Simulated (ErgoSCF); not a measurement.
**CN− (cyanide) at 5 levels**

We compute a comparison of 5 runs (HF/STO-3G, HF/def2-SVP, HF/jorge-DZP, HF/def2-SVPD, B3LYP/6-31G*) of CN− (cyanide). 

Program for the calculation: ErgoSCF 3.8.

3 further runs of the same task are left out: 3 that didn't finish.

## 1. The molecule

The species is CN− (2 atoms), meant as a singlet with charge -1. SMILES: `[C-]#N`. The coordinates come from a PBE0-D4/def2-TZVPD relaxation.

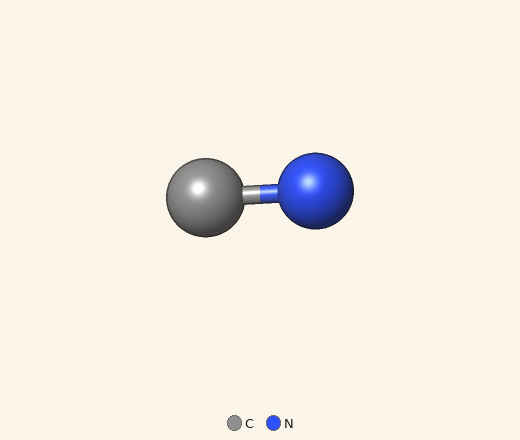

The structure, seen from a chosen angle (carbon grey, nitrogen blue).

## 2. A single-point energy at HF/STO-3G (run 1)

input.ego

```
set_nthreads(1)
molecule_inline Angstrom
C      0.499700    -0.161700     0.257300
N     -0.499700     0.161700    -0.257300
EOF
scf.max_number_of_iterations = 120
basis = "STO-3G"
charge = -1
tmpdir = "."
scf.output_mulliken_pop = 1
scf.use_diagonalization = 1
run "HF"
```

The basis set STO-3G is read from a file made from the Basis Set Exchange's data (not shown).

The run is started by

```
$ ergo input.ego
```

Output:

```text
[...]
INSC SCF_general constructor, number of basis functions: 10
[...]
INSC Energy   1 =        -76.89026723947
[...]
INDE E_LUMO =          0.81381360057
[...]
INSC Energy  10 =        -90.93751337396  ( diff     -0.000000000000128 )
[...]
RESC CONVERGED after  10 iterations.
RESC FINAL ENERGY:        -90.93751337396
[...]
INSC SCF: dipole_moment_x [atomic units] =      -0.06876272
INSC SCF: dipole_moment_y [atomic units] =       0.02225121
INSC SCF: dipole_moment_z [atomic units] =      -0.03540654
[...]
```

Wall time 0.5 s (1 thread of Arm Neoverse V1, shared host); peak memory 0.26 GiB.

## 3. The energy at HF/def2-SVP (run 2)

run.inp

```
set_nthreads("env")
molecule_inline
C    0.94429614  -0.30556871   0.48622653
N   -0.94429614   0.30556871  -0.48622653
EOF
scf.max_number_of_iterations = 120
scf.output_mulliken_pop = 1
scf.use_diagonalization = 1
tmpdir = "."
basis = "def2-SVP"
charge = -1
run "HF"
```

The basis set def2-SVP is read from a file made from the Basis Set Exchange's data (not shown).

The run is started by

```
$ ergo < run.inp
```

Output:

```text
[...]
INSC SCF_general constructor, number of basis functions: 28
[...]
INSC Energy   1 =        -38.02844663049
[...]
INDE E_LUMO =          0.50065962288
[...]
INSC Energy  12 =        -92.21972728246  ( diff     -0.000000000000512 )
[...]
RESC CONVERGED after  12 iterations.
RESC FINAL ENERGY:        -92.21972728246
[...]
INSC SCF: dipole_moment_x [atomic units] =      -0.13695057
INSC SCF: dipole_moment_y [atomic units] =       0.04431640
INSC SCF: dipole_moment_z [atomic units] =      -0.07051707
[...]
```

It took 1.4 s on 1 thread of Arm Neoverse V1, shared host; peak memory 0.26 GiB.

Runs 3 to 4 aren't shown in full; the table further down has their settings and results.

## 4. The energy at B3LYP/6-31G(d) (spherical functions) (run 5)

input.ego

```
set_nthreads(1)
molecule_inline
C      0.94429614    -0.30556871     0.48622653
N     -0.94429614     0.30556871    -0.48622653
EOF
XC.radint = 1e-11
basis = "6-31G*"
XC.sparse_mode = 0
scf.use_diagonalization = 1
XC.angint = 41
scf.output_mulliken_pop = 1
spin_polarization = 0
tmpdir = "."
charge = -1
scf.max_number_of_iterations = 120
run "B3LYP-G"
```

The basis set 6-31G* is read from a file made from the Basis Set Exchange's data (not shown).

The run is started by

```
$ ergo input.ego
```

Output:

```text
[...]
INDF Weighted mixed functional:
[...]
INSC Energy   1 =        -41.37947353939
[...]
INDE E_LUMO =          0.36085509193
[...]
INSC Energy  27 =        -92.82032723812  ( diff     -0.000000000000469 )
[...]
RESC CONVERGED after  27 iterations.
RESC FINAL ENERGY:        -92.82032723812
[...]
INSC SCF: dipole_moment_x [atomic units] =      -0.10908877
INSC SCF: dipole_moment_y [atomic units] =       0.03530049
INSC SCF: dipole_moment_z [atomic units] =      -0.05617077
[...]
```

Wall time 3.9 s (1 thread of Arm Neoverse V1, shared host); peak memory 0.26 GiB.

## 5. All runs side by side

```csv
run,level,iteration cap,integration grid,energy (Eh),wall time
1,HF/STO-3G,120,–,-90.937513,0.5 s
2,HF/def2-SVP,120,–,-92.219727,1.4 s
3,HF/jorge-DZP,80,–,-92.309140,1.7 s
4,HF/def2-SVPD,120,–,-92.231765,3.6 s
5,B3LYP/6-31G* (spherical functions),120,Turbo,-92.820327,3.9 s
```

## 6. Results

| quantity | value |
| --- | --- |
| run 5: total energy | -92.82033 Eh |

In words: In run 1 the basis is minimal, so the values are rough. All runs together took 11 s, the longest 3.9 s.
